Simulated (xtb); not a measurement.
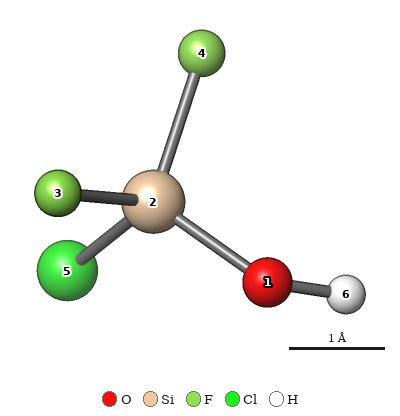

*The starting structure (ball-and-stick view, seen at a tilt; atoms are numbered from 1 in the order of the input).*

# Geometry relaxation of SiHClOF$_{2}$ (part 1 of 4)

System: SiHClOF$_{2}$, SMILES O[Si](F)(F)Cl.
Method: GFN2-xTB (xtb 6.7.1).

## Output
```
* xtb version 6.7.1
   ID    Z sym.   atoms
    1    8 O      1
    2   14 Si     2
    3    9 F      3, 4
    4   17 Cl     5
    5    1 H      6

           -------------------------------------------------
          |                Calculation Setup                |
           -------------------------------------------------

          program call               : xtb --opt tight --gfn 2 -- start.xyz
          coordinate file            : start.xyz
          omp threads                :                     1

           -------------------------------------------------
          |                 G F N 2 - x T B                 |
           -------------------------------------------------

      * Hamiltonian:
        H0-scaling (s, p, d)           1.850000    2.230000    2.230000
        zeta-weighting                 0.500000
      * Dispersion:
        s8                             2.700000
        a1                             0.520000
        a2                             5.000000
        s9                             5.000000
      * Repulsion:
        kExp                           1.500000    1.000000
        rExp                           1.000000
      * Coulomb:
        alpha                          2.000000
        third order                    shell-resolved
        anisotropic                    true
        a3                             3.000000
        a5                             4.000000
        cn-shift                       1.200000
        cn-exp                         4.000000
        max-rad                        5.000000

          ...................................................
          :                      SETUP                      :
          :.................................................:
          :  # basis functions                  33          :
          :  # atomic orbitals                  31          :
          :  # shells                           13          :
          :  # electrons                        32          :
          :  max. iterations                   250          :
          :  Hamiltonian                  GFN2-xTB          :
          :  restarted?                      false          :
          :  GBSA solvation                  false          :
          :  PC potential                    false          :
          :  electronic temp.          300.0000000     K    :
          :  accuracy                    1.0000000          :
          :  -> integral cutoff          0.2500000E+02      :
          :  -> integral neglect         0.1000000E-07      :
          :  -> SCF convergence          0.1000000E-05 Eh   :
          :  -> wf. convergence          0.1000000E-03 e    :
          :  Broyden damping             0.4000000          :
          :  net charge                          0          :
          :  unpaired electrons                  0          :
          ...................................................

 iter      E             dE          RMSdq      gap      omega  full diag
   1    -20.5274956 -0.205275E+02  0.751E+00    9.68       0.0  T
   2    -20.5822626 -0.547669E-01  0.406E+00    8.19       1.0  T
   3    -20.5828059 -0.543351E-03  0.176E+00    8.48       1.0  T
   4    -20.5880322 -0.522630E-02  0.878E-01    7.82       1.0  T
   5    -20.5899242 -0.189197E-02  0.392E-01    8.22       1.0  T
   6    -20.5906500 -0.725833E-03  0.830E-02    8.11       1.0  T
   7    -20.5906648 -0.148072E-04  0.359E-02    8.09       1.1  T
   8    -20.5906665 -0.164833E-05  0.177E-02    8.09       2.3  T
   9    -20.5906636  0.289674E-05  0.262E-02    8.08       1.6  T
  10    -20.5906668 -0.319252E-05  0.768E-03    8.09       5.3  T
  11    -20.5906671 -0.286655E-06  0.210E-03    8.09      19.4  T
  12    -20.5906671 -0.137804E-08  0.176E-03    8.09      23.2  T
  13    -20.5906671 -0.156003E-07  0.207E-04    8.09     197.4  T
  14    -20.5906671  0.422904E-09  0.332E-04    8.09     122.9  T

   *** convergence criteria satisfied after 14 iterations ***

         #    Occupation            Energy/Eh            Energy/eV
      -------------------------------------------------------------
         1        2.0000           -1.0708878             -29.1403
       ...           ...                  ...                  ...
        10        2.0000           -0.5322620             -14.4836
        11        2.0000           -0.5291798             -14.3997
        12        2.0000           -0.5174708             -14.0811
        13        2.0000           -0.5146323             -14.0039
        14        2.0000           -0.4883355             -13.2883
        15        2.0000           -0.4570754             -12.4377
        16        2.0000           -0.4558580             -12.4045 (HOMO)
        17                         -0.1585737              -4.3150 (LUMO)
        18                         -0.1504648              -4.0944
        19                         -0.1459301              -3.9710
        20                         -0.0374167              -1.0182
        21                         -0.0035734              -0.0972
       ...                                ...                  ...
        31                          0.9300477              25.3079
      -------------------------------------------------------------
                  HL-Gap            0.2972843 Eh            8.0895 eV
             Fermi-level           -0.3072158 Eh           -8.3598 eV

 SCC (total)                   0 d,  0 h,  0 min,  0.011 sec
 SCC setup                      ...        0 min,  0.000 sec (  1.098%)
 Dispersion                     ...        0 min,  0.000 sec (  0.323%)
 classical contributions        ...        0 min,  0.000 sec (  0.173%)
 integral evaluation            ...        0 min,  0.002 sec ( 17.069%)
 iterations                     ...        0 min,  0.006 sec ( 53.790%)
 molecular gradient             ...        0 min,  0.003 sec ( 25.922%)
 printout                       ...        0 min,  0.000 sec (  1.487%)

         :::::::::::::::::::::::::::::::::::::::::::::::::::::
         ::                     SUMMARY                     ::
         :::::::::::::::::::::::::::::::::::::::::::::::::::::
         :: total energy             -20.519861567423 Eh    ::
         :: gradient norm              0.085958357482 Eh/a0 ::
         :: HOMO-LUMO gap              8.089518069131 eV    ::
         ::.................................................::
         :: SCC energy               -20.590665991506 Eh    ::
         :: -> isotropic ES            0.065562705964 Eh    ::
         :: -> anisotropic ES         -0.000128861555 Eh    ::
         :: -> anisotropic XC         -0.003163023785 Eh    ::
         :: -> dispersion             -0.003706056356 Eh    ::
         :: repulsion energy           0.070804424083 Eh    ::
         :: add. restraining           0.000000000000 Eh    ::
         :: total charge              -0.000000000000 e     ::
         :::::::::::::::::::::::::::::::::::::::::::::::::::::

      -----------------------------------------------------------
     |                   =====================                   |
     |                        A N C O P T                        |
     |                   =====================                   |
     |               Approximate Normal Coordinate               |
     |                Rational Function Optimizer                |
      -----------------------------------------------------------
      -----------------------------------------------------------
     |                   =====================                   |
     |                        A N C O P T                        |
     |                   =====================                   |
     |               Approximate Normal Coordinate               |
     |                Rational Function Optimizer                |
      -----------------------------------------------------------

          ...................................................
          :                      SETUP                      :
          :.................................................:
          :   optimization level             tight          :
          :   max. optcycles                   200          :
          :   ANC micro-cycles                  20          :
          :   degrees of freedom                12          :
          :.................................................:
          :   RF solver                   davidson          :
          :   write xtbopt.log                true          :
          :   linear?                        false          :
          :   energy convergence         0.1000000E-05 Eh   :
          :   grad. convergence          0.8000000E-03 Eh/α :
          :   maxmium RF displ.          1.0000000          :
          :   Hlow (freq-cutoff)         0.1000000E-01      :
          :   Hmax (freq-cutoff)         5.0000000          :
          :   S6 in model hess.         20.0000000          :
          ...................................................

generating ANC from exact Hessian ...
Using Lindh-Hessian (1995)
 Shifting diagonal of input Hessian by    0.0000000000000000
 Lowest  eigenvalues of input Hessian
    0.000000    0.000000    0.000000    0.000000    0.000000    0.000000
    0.023770    0.029007    0.077949    0.098780    0.138807    0.207951
    0.314016    0.463190    1.055805    1.331863    1.788224    2.252415
 Highest eigenvalues
    0.314016    0.463190    1.055805    1.331863    1.788224    2.252415

........................................................................
.............................. CYCLE    1 ..............................
........................................................................

 iter      E             dE          RMSdq      gap      omega  full diag
   1    -20.5906671 -0.205907E+02  0.736E-05    8.09       0.0  T
   2    -20.5906671 -0.887468E-11  0.534E-05    8.09     763.9  T
   3    -20.5906671 -0.394706E-11  0.424E-05    8.09     962.0  T
     SCC iter.                  ...        0 min,  0.002 sec
     gradient                   ...        0 min,  0.003 sec
 * total energy  :   -20.5198616 Eh     change       -0.5563514E-09 Eh
   gradient norm :     0.0859593 Eh/α   predicted     0.0000000E+00 (-100.00%)
   displ. norm   :     0.1393825 α      lambda       -0.7667086E-02
   maximum displ.:     0.0744665 α      in ANC's #5, #10, #7, ...

........................................................................
.............................. CYCLE    2 ..............................
........................................................................

 iter      E             dE          RMSdq      gap      omega  full diag
   1    -20.5944182 -0.205944E+02  0.454E-01    8.28       0.0  T
   2    -20.5945244 -0.106160E-03  0.334E-01    8.31       1.0  T
   3    -20.5945351 -0.107074E-04  0.232E-01    8.33       1.0  T
   4    -20.5945408 -0.568486E-05  0.394E-02    8.34       1.0  T
   5    -20.5945418 -0.104686E-05  0.288E-02    8.34       1.4  T
   6    -20.5945432 -0.135329E-05  0.212E-02    8.33       1.9  T
   7    -20.5945439 -0.781930E-06  0.129E-02    8.33       3.2  T
   8    -20.5945443 -0.329798E-06  0.291E-03    8.33      14.0  T
   9    -20.5945443 -0.809998E-08  0.125E-03    8.33      32.7  T
  10    -20.5945443 -0.110643E-08  0.580E-04    8.33      70.3  T
  11    -20.5945443 -0.496183E-09  0.237E-04    8.33     172.0  T
     SCC iter.                  ...        0 min,  0.004 sec
     gradient                   ...        0 min,  0.003 sec
 * total energy  :   -20.5254405 Eh     change       -0.5578916E-02 Eh
   gradient norm :     0.0481791 Eh/α   predicted    -0.3908020E-02 ( -29.95%)
   displ. norm   :     0.1509986 α      lambda       -0.4548873E-02
   maximum displ.:     0.0925107 α      in ANC's #5, #7, #10, ...

........................................................................
.............................. CYCLE    3 ..............................
........................................................................

 iter      E             dE          RMSdq      gap      omega  full diag
   1    -20.5992149 -0.205992E+02  0.585E-01    8.45       0.0  T
   2    -20.5993899 -0.175061E-03  0.407E-01    8.44       1.0  T
   3    -20.5994045 -0.146289E-04  0.286E-01    8.45       1.0  T
   4    -20.5994040  0.518907E-06  0.378E-02    8.45       1.1  T
   5    -20.5994070 -0.298676E-05  0.182E-02    8.47       2.2  T
   6    -20.5994077 -0.694270E-06  0.830E-03    8.46       4.9  T
   7    -20.5994078 -0.596321E-07  0.386E-03    8.46      10.6  T
   8    -20.5994078 -0.220859E-07  0.216E-03    8.46      18.9  T
   9    -20.5994078 -0.825686E-08  0.701E-04    8.46      58.2  T
  10    -20.5994078 -0.428635E-09  0.187E-04    8.46     218.5  T
     SCC iter.                  ...        0 min,  0.004 sec
     gradient                   ...        0 min,  0.003 sec
 * total energy  :   -20.5278948 Eh     change       -0.2454282E-02 Eh
   gradient norm :     0.0138264 Eh/α   predicted    -0.2326292E-02 (  -5.21%)
   displ. norm   :     0.0476373 α      lambda       -0.2425008E-03
   maximum displ.:     0.0359356 α      in ANC's #1, #4, #2, ...

........................................................................
.............................. CYCLE    4 ..............................
........................................................................

 iter      E             dE          RMSdq      gap      omega  full diag
   1    -20.5997743 -0.205998E+02  0.196E-01    8.43       0.0  T
   2    -20.5997793 -0.504286E-05  0.126E-01    8.42       1.0  T
   3    -20.5997805 -0.119235E-05  0.480E-02    8.42       1.0  T
   4    -20.5997810 -0.438256E-06  0.108E-02    8.42       3.8  T
   5    -20.5997811 -0.111913E-06  0.974E-03    8.42       4.2  T
   6    -20.5997812 -0.101857E-06  0.781E-03    8.42       5.2  T
   7    -20.5997813 -0.173460E-06  0.261E-03    8.42      15.6  T
   8    -20.5997813 -0.731659E-08  0.991E-04    8.42      41.2  T
   9    -20.5997813 -0.860648E-09  0.451E-04    8.42      90.5  T
     SCC iter.                  ...        0 min,  0.003 sec
     gradient                   ...        0 min,  0.003 sec
 * total energy  :   -20.5280570 Eh     change       -0.1622079E-03 Eh
   gradient norm :     0.0066014 Eh/α   predicted    -0.1215266E-03 ( -25.08%)
   displ. norm   :     0.0442427 α      lambda       -0.1026870E-03
   maximum displ.:     0.0392986 α      in ANC's #1, #5, #8, ...

........................................................................
.............................. CYCLE    5 ..............................
........................................................................

 iter      E             dE          RMSdq      gap      omega  full diag
   1    -20.6004921 -0.206005E+02  0.142E-01    8.41       0.0  T
   2    -20.6004929 -0.835866E-06  0.916E-02    8.40       1.0  T
   3    -20.6004931 -0.156012E-06  0.179E-02    8.40       2.3  T
   4    -20.6004931 -0.347225E-07  0.357E-03    8.40      11.4  T
   5    -20.6004932 -0.340974E-07  0.252E-03    8.40      16.2  T
   6    -20.6004932 -0.712908E-08  0.163E-03    8.40      25.1  T
   7    -20.6004932 -0.439119E-08  0.862E-04    8.40      47.4  T
   8    -20.6004932 -0.158007E-08  0.375E-04    8.40     108.8  T
     SCC iter.                  ...        0 min,  0.003 sec
     gradient                   ...        0 min,  0.003 sec
 * total energy  :   -20.5281206 Eh     change       -0.6364043E-04 Eh
   gradient norm :     0.0028761 Eh/α   predicted    -0.5144381E-04 ( -19.16%)
   displ. norm   :     0.0218593 α      lambda       -0.2687649E-04
   maximum displ.:     0.0156756 α      in ANC's #1, #5, #8, ...
```

Cost: the xtb run behind this (6 atoms in its input) took 0.21 s (wall time) on one thread of Intel Xeon at 2.7 GHz. The command was `xtb --opt tight --gfn 2 -- start.xyz | tee start.out`. The host was shared, so the time is rough.
